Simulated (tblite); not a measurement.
## C₂H₁₆N₂O₂Si₄: geometry relaxation (part 1 of 2)

System: C₂H₁₆N₂O₂Si₄.
Method: GFN2-xTB geometry optimisation, gas phase (tblite 0.8.0).

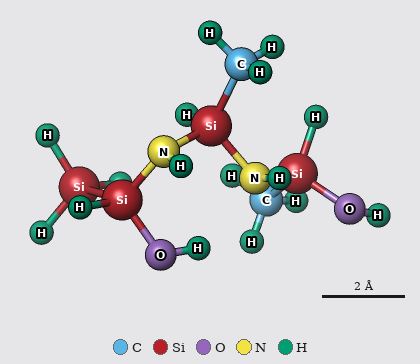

Fig. 1: The input geometry (ball-and-stick view, seen at a tilt).

The input:
```
{"job": {"xc": "GFN2-xTB", "basis": "xTB", "kind": "relax"}, "charge": 0, "multiplicity": 1}
C     -1.828100     0.452200    -1.987600
Si    -1.886200    -0.911000    -0.767800
O     -3.376500    -1.167600    -0.114600
N     -0.974200    -0.578200     0.622000
Si     0.662400    -0.933500     0.425800
C      1.045500    -2.723800     0.619000
N      1.342500    -0.037000     1.664600
Si     1.395200     1.642400     1.497000
O     -0.163400     2.097000     1.828500
Si     2.196200     2.594300    -0.470700
H     -2.525900     0.258500    -2.818600
H     -2.134300     1.404200    -1.532200
H     -0.842700     0.587400    -2.403400
H     -1.453400    -2.199900    -1.353600
H     -4.109700    -1.284800    -0.751900
H     -1.354900    -1.167500     1.383900
H      1.155100    -0.421600    -0.873700
H      0.669100    -3.116600     1.572200
H      0.611900    -3.322800    -0.174000
H      2.136400    -2.894600     0.610500
H      0.890800    -0.254600     2.554600
H      2.229700     2.112300     2.614800
H     -0.832700     1.476700     1.515800
H      1.310500     2.234800    -1.624100
H      3.570700     2.097500    -0.777200
H      2.245000     4.079000    -0.368100
```

The first line tells a small driver script what to run in tblite; the rest is the geometry in Å.

Launch command:
```bash
OMP_NUM_THREADS=1 python <driver script> task.json out
```

The program's output:
```
step      E/eV     max force
  0    -911.06998    2.388
  1    -911.34436    1.012
  2    -911.40564    0.609
  3    -911.47050    0.546
  4    -911.52399    0.654
  5    -911.57395    0.585
  6    -911.62212    0.515
  7    -911.66491    0.485
  8    -911.70382    0.449
  9    -911.73845    0.395
 10    -911.76812    0.316
 11    -911.79629    0.401
 12    -911.81845    0.378
 13    -911.83475    0.276
 14    -911.84879    0.236
 15    -911.86244    0.291
 16    -911.87536    0.298
 17    -911.88342    0.381
 18    -911.89110    0.197
 19    -911.89648    0.200
 20    -911.90331    0.205
 21    -911.91107    0.206
 22    -911.91786    0.189
 23    -911.92327    0.150
 24    -911.92800    0.135
 25    -911.93173    0.135
 26    -911.93508    0.128
 27    -911.93834    0.168
 28    -911.94168    0.132
 29    -911.94510    0.213
 30    -911.94961    0.169
 31    -911.95638    0.203
 32    -911.96231    0.254
 33    -911.97044    0.225
 34    -911.96839    0.881
 35    -911.98086    0.135
 36    -911.98417    0.114
 37    -911.99087    0.319
 38    -911.99367    0.191
 39    -911.99988    0.154
 40    -912.00315    0.137
 41    -912.00607    0.120
 42    -912.00914    0.163
 43    -912.01093    0.341
 44    -912.01497    0.122
 45    -912.01697    0.104
 46    -912.01840    0.095
 47    -912.02010    0.101
 48    -912.02288    0.145
 49    -912.02662    0.161
 50    -912.03124    0.134
 51    -912.03465    0.113
 52    -912.03700    0.227
 53    -912.03935    0.170
 54    -912.04284    0.194
 55    -912.04843    0.180
 56    -912.05333    0.146
 57    -912.05758    0.138
 58    -912.06304    0.154
 59    -912.06863    0.141
 60    -912.07353    0.185
 61    -912.07633    0.205
 62    -912.07880    0.130
 63    -912.08022    0.113
 64    -912.08239    0.130
 65    -912.08527    0.115
 66    -912.08837    0.106
 67    -912.09061    0.125
 68    -912.09235    0.115
 69    -912.09403    0.101
 70    -912.09607    0.092
 71    -912.09821    0.089
 72    -912.10022    0.112
 73    -912.10232    0.127
 74    -912.10501    0.133
 75    -912.10819    0.142
 76    -912.11085    0.102
 77    -912.11237    0.097
 78    -912.11345    0.116
 79    -912.11470    0.090
 80    -912.11656    0.098
 81    -912.11863    0.130
 82    -912.12035    0.109
 83    -912.12172    0.087
 84    -912.12288    0.074
 85    -912.12393    0.075
 86    -912.12497    0.075
 87    -912.12611    0.072
 88    -912.12733    0.072
 89    -912.12845    0.069
 90    -912.12948    0.065
 91    -912.13069    0.079
 92    -912.13225    0.092
 93    -912.13382    0.096
 94    -912.13484    0.069
 95    -912.13534    0.055
 96    -912.13574    0.053
 97    -912.13628    0.057
 98    -912.13702    0.075
 99    -912.13787    0.068
100    -912.13859    0.051
101    -912.13924    0.052
102    -912.13995    0.064
103    -912.14064    0.069
104    -912.14120    0.053
105    -912.14168    0.054
106    -912.14217    0.058
107    -912.14268    0.056
108    -912.14313    0.053
109    -912.14349    0.039
110    -912.14349    0.039
111    -912.14365    0.033
112    -912.14393    0.041
113    -912.14409    0.049
114    -912.14440    0.037
115    -912.14459    0.037
116    -912.14477    0.026
117    -912.14494    0.039
118    -912.14514    0.037
119    -912.14534    0.028
120    -912.14552    0.028
121    -912.14568    0.033
122    -912.14583    0.034
123    -912.14599    0.030
124    -912.14615    0.029
125    -912.14633    0.029
126    -912.14648    0.032
127    -912.14657    0.025
128    -912.14664    0.015
129    -912.14669    0.020
130    -912.14676    0.022
131    -912.14682    0.026
132    -912.14687    0.022
133    -912.14691    0.020
134    -912.14696    0.030
135    -912.14703    0.031
136    -912.14711    0.020
137    -912.14718    0.018
138    -912.14725    0.024
139    -912.14733    0.031
140    -912.14741    0.026
141    -912.14748    0.018
142    -912.14754    0.016
143    -912.14761    0.021
144    -912.14768    0.023
145    -912.14774    0.016
146    -912.14780    0.020
147    -912.14786    0.020
148    -912.14793    0.023
149    -912.14799    0.020
150    -912.14805    0.019
151    -912.14811    0.021
152    -912.14819    0.021
153    -912.14826    0.022
154    -912.14833    0.020
155    -912.14837    0.013
156    -912.14842    0.022
157    -912.14849    0.026
158    -912.14857    0.022
159    -912.14865    0.019
160    -912.14872    0.016
161    -912.14881    0.026
162    -912.14892    0.037
163    -912.14906    0.038
164    -912.14919    0.024
165    -912.14927    0.016
166    -912.14933    0.016
167    -912.14938    0.025
168    -912.14945    0.029
169    -912.14954    0.021
170    -912.14965    0.016
171    -912.14968    0.011
172    -912.14975    0.016
173    -912.14979    0.018
174    -912.14985    0.017
175    -912.14989    0.013
176    -912.14993    0.013
177    -912.14997    0.020
178    -912.15001    0.020
179    -912.15004    0.012
180    -912.15006    0.008
181    -912.15008    0.010
182    -912.15009    0.012
183    -912.15010    0.008
184    -912.15011    0.008
185    -912.15013    0.009
186    -912.15015    0.016
187    -912.15017    0.017
188    -912.15019    0.011
189    -912.15020    0.008
190    -912.15021    0.010
191    -912.15023    0.015
192    -912.15025    0.019
193    -912.15028    0.016
194    -912.15029    0.007
195    -912.15031    0.012
196    -912.15034    0.017
197    -912.15037    0.017
198    -912.15040    0.013
199    -912.15042    0.008
200    -912.15044    0.009
201    -912.15046    0.017
202    -912.15050    0.023
203    -912.15055    0.022
204    -912.15059    0.012
205    -912.15061    0.008
206    -912.15063    0.010
207    -912.15066    0.014
208    -912.15070    0.019
209    -912.15073    0.016
210    -912.15076    0.012
211    -912.15079    0.012
212    -912.15083    0.019
213    -912.15087    0.023
214    -912.15092    0.020
215    -912.15095    0.012
216    -912.15098    0.009
217    -912.15100    0.013
218    -912.15103    0.016
219    -912.15107    0.017
220    -912.15111    0.015
221    -912.15115    0.013
222    -912.15118    0.008
223    -912.15119    0.010
224    -912.15121    0.010
225    -912.15124    0.009
226    -912.15126    0.008
227    -912.15128    0.008
228    -912.15129    0.008
229    -912.15131    0.009
230    -912.15132    0.008
231    -912.15133    0.006
232    -912.15134    0.006
233    -912.15135    0.006
234    -912.15136    0.007
235    -912.15137    0.007
236    -912.15138    0.007
237    -912.15139    0.006
238    -912.15140    0.005
239    -912.15140    0.006
240    -912.15141    0.005
241    -912.15142    0.007
242    -912.15142    0.008
243    -912.15143    0.007
244    -912.15144    0.005
245    -912.15144    0.005
246    -912.15145    0.005
247    -912.15146    0.008
248    -912.15146    0.007
249    -912.15147    0.005
250    -912.15147    0.004
251    -912.15147    0.005
252    -912.15148    0.007
253    -912.15148    0.006
254    -912.15149    0.005
255    -912.15149    0.005
256    -912.15150    0.006
257    -912.15150    0.008
258    -912.15150    0.006
259    -912.15151    0.003
```

Trajectory as extended XYZ (Å, eV, eV/Å), 12 frames, from step=0 to step=259:
```
26
Properties=species:S:1:pos:R:3:forces:R:3 step=0 energy=-911.06998
C    -1.8281    0.4522   -1.9876   -0.5630   1.1950  -0.9340
Si   -1.8862   -0.9110   -0.7678   -1.1950  -1.5550   0.1650
O    -3.3765   -1.1676   -0.1146   -0.6190  -0.0330  -1.0480
N    -0.9742   -0.5782    0.6220   -1.8530  -0.5470   1.1520
Si    0.6624   -0.9335    0.4258    1.3040  -0.0970  -1.5280
C     1.0455   -2.7238    0.6190    0.7870  -1.3320   0.4140
N     1.3425   -0.0370    1.6646    1.0040  -0.7420   1.6760
Si    1.3952    1.6424    1.4970   -0.1740   2.3780  -0.1380
O    -0.1634    2.0970    1.8285    0.2970   0.1100  -0.2450
Si    2.1962    2.5943   -0.4707   -0.2120  -0.4190   0.1560
H    -2.5259    0.2585   -2.8186    0.3510   0.1200   0.2930
H    -2.1343    1.4042   -1.5322    0.1340  -0.2520  -0.1840
H    -0.8427    0.5874   -2.4034    0.1310   0.0540  -0.0970
H    -1.4534   -2.1999   -1.3536   -0.1470   0.1120  -0.1660
H    -4.1097   -1.2848   -0.7519    0.7440   0.1430   0.8280
H    -1.3549   -1.1675    1.3839    0.1560   0.8080  -0.4260
H     1.1551   -0.4216   -0.8737   -0.0850  -0.0820   0.2470
H     0.6691   -3.1166    1.5722    0.1270   0.0580  -0.2840
H     0.6119   -3.3228   -0.1740    0.0080  -0.0010   0.0080
H     2.1364   -2.8946    0.6105   -0.5820   0.0150   0.0010
H     0.8908   -0.2546    2.5546    0.4600  -0.0980  -0.1840
H     2.2297    2.1123    2.6148   -0.1770  -0.0740   0.1670
H    -0.8327    1.4767    1.5158    0.1240   0.1350   0.0880
H     1.3105    2.2348   -1.6241    0.3580   0.2520   0.1910
H     3.5707    2.0975   -0.7772   -0.4010   0.2430  -0.0260
H     2.2450    4.0790   -0.3681    0.0210  -0.3940  -0.1240
26
Properties=species:S:1:pos:R:3:forces:R:3 step=23 energy=-911.92327
C    -1.8864    0.4574   -2.0250    0.0260   0.1060  -0.0900
Si   -2.0322   -1.0343   -0.8775   -0.0310   0.0130   0.0000
O    -3.5011   -1.1634   -0.1725   -0.0280   0.0200   0.0030
N    -1.0027   -0.7625    0.4773   -0.0440  -0.0220   0.0650
Si    0.7241   -0.9924    0.4920    0.0250   0.0320  -0.0730
C     1.1469   -2.8282    0.6886    0.0080   0.0660   0.0040
N     1.4504    0.0240    1.6791   -0.0580   0.0110   0.0520
Si    1.3583    1.7690    1.5841    0.0240   0.0770   0.0670
O    -0.1907    2.2687    1.7448    0.0320  -0.1250  -0.0150
Si    2.1853    2.5708   -0.4074   -0.0420  -0.0430   0.0390
H    -2.5141    0.3714   -2.9048   -0.0630  -0.0350  -0.0440
H    -2.1514    1.3818   -1.5231   -0.0470   0.0470   0.0540
H    -0.8665    0.5670   -2.3685    0.1060   0.0030  -0.0400
H    -1.7683   -2.2695   -1.6246    0.0400  -0.0510   0.0140
H    -4.2699   -1.2421   -0.7282   -0.0350   0.0210   0.0310
H    -1.4785   -0.9040    1.3555    0.0660  -0.0200   0.0310
H     1.2012   -0.4747   -0.7980   -0.0380  -0.0640   0.0130
H     0.7645   -3.2547    1.6130    0.0820   0.0340  -0.0430
H     0.6869   -3.3682   -0.1350    0.0760  -0.0150   0.0730
H     2.2200   -2.9898    0.6461   -0.0870  -0.0610   0.0450
H     1.6425   -0.3695    2.5870    0.0360   0.0100  -0.1450
H     1.9990    2.2248    2.8240    0.0030  -0.0240   0.0190
H    -0.8804    1.6481    1.5193   -0.0640   0.0130  -0.0480
H     1.3364    2.2648   -1.5651   -0.0410  -0.0050  -0.0700
H     3.5215    2.0911   -0.7762    0.0320  -0.0190   0.0290
H     2.2842    4.0369   -0.4141    0.0230   0.0290   0.0290
26
Properties=species:S:1:pos:R:3:forces:R:3 step=47 energy=-912.02010
C    -1.9053    0.5037   -2.0646    0.0120  -0.0050  -0.0040
Si   -2.0742   -0.9686   -0.8809    0.0070   0.0080  -0.0020
O    -3.5286   -0.9916   -0.1324    0.0170  -0.0150  -0.0550
N    -0.9931   -0.7702    0.4473   -0.0670  -0.0410   0.0180
Si    0.7220   -1.0430    0.4199   -0.0510   0.0380  -0.0170
C     1.2375   -2.8257    0.7959   -0.0010   0.0100   0.0050
N     1.3851   -0.0118    1.6333    0.0470   0.0220  -0.0220
Si    1.2446    1.7336    1.6202   -0.0370   0.0250   0.0350
O    -0.3280    2.1316    1.7286   -0.0090  -0.0090  -0.0330
Si    2.1527    2.5742   -0.3244   -0.0320  -0.0100   0.0500
H    -2.5261    0.3824   -2.9485    0.0170  -0.0020   0.0090
H    -2.1893    1.4416   -1.5932    0.0100  -0.0300   0.0100
H    -0.8782    0.6033   -2.3970    0.0020   0.0230  -0.0200
H    -1.8853   -2.2331   -1.6137   -0.0200   0.0500   0.0340
H    -4.3145   -1.0497   -0.6670   -0.0270   0.0270   0.0470
H    -1.4350   -0.9340    1.3396    0.0510   0.0300   0.0010
H     1.1180   -0.6554   -0.9444    0.0300  -0.0240   0.0240
H     0.8802   -3.1483    1.7691    0.0040  -0.0190  -0.0090
H     0.8386   -3.5070    0.0515   -0.0050   0.0230   0.0270
H     2.3177   -2.9245    0.7901    0.0110  -0.0340   0.0030
H     2.1883   -0.3771    2.1142   -0.0040   0.0040   0.0100
H     1.7883    2.1605    2.9198   -0.0400  -0.0350  -0.0860
H    -0.9875    1.6048    1.2808    0.0260  -0.0930   0.0050
H     1.3394    2.3146   -1.5230   -0.0020   0.0110  -0.0140
H     3.4660    1.9817   -0.6154    0.0310   0.0400  -0.0250
H     2.3456    4.0305   -0.3147    0.0310   0.0040   0.0090
26
Properties=species:S:1:pos:R:3:forces:R:3 step=70 energy=-912.09607
C    -1.8742    0.5291   -2.0570    0.0120   0.0180   0.0230
Si   -2.0818   -0.9127   -0.8393    0.0080   0.0560  -0.0270
O    -3.5113   -0.8602   -0.0527   -0.0330   0.0130   0.0030
N    -0.9732   -0.7650    0.4793    0.0430  -0.0530  -0.0280
Si    0.7401   -1.0852    0.4009    0.0490  -0.0230   0.0480
C     1.2375   -2.8513    0.8700    0.0090   0.0100   0.0290
N     1.4598   -0.0045    1.5323    0.0050  -0.0060  -0.0150
Si    1.1378    1.7238    1.5326    0.0350  -0.0700  -0.0190
O    -0.4711    1.8656    1.4168   -0.0320  -0.0370  -0.0100
Si    2.1476    2.6770   -0.3007    0.0440  -0.0110  -0.0220
H    -2.4895    0.4132   -2.9471    0.0070  -0.0560   0.0730
H    -2.1560    1.4702   -1.5904    0.0460   0.0030  -0.0040
H    -0.8454    0.6223   -2.3900   -0.0240  -0.0100   0.0470
H    -1.9646   -2.2003   -1.5318   -0.0090  -0.0420  -0.0460
H    -4.3231   -0.7834   -0.5438   -0.0070   0.0100   0.0110
H    -1.3910   -0.9837    1.3707   -0.0150  -0.0250   0.0110
H     1.1055   -0.8084   -0.9958   -0.0050   0.0220  -0.0260
H     0.9080   -3.1131    1.8704   -0.0370  -0.0190  -0.0020
H     0.8156   -3.5697    0.1770   -0.0440  -0.0040   0.0060
H     2.3153   -2.9695    0.8451    0.0210   0.0120  -0.0190
H     2.3388   -0.3040    1.9194   -0.0440   0.0630  -0.0050
H     1.5394    2.1534    2.8797   -0.0160  -0.0080   0.0040
H    -0.9348    1.0545    1.1590    0.0120   0.0760  -0.0410
H     1.3890    2.5211   -1.5517    0.0110   0.0030  -0.0120
H     3.4694    2.0844   -0.5783   -0.0400   0.0300  -0.0060
H     2.3908    4.1189   -0.1838    0.0020   0.0470   0.0260
```

Cost: the GFN2-xTB geometry optimisation behind this (26 atoms in its input) took 3.7 s of wall time on one thread of Arm Neoverse V1. The host was shared with other jobs, which can slow a run.
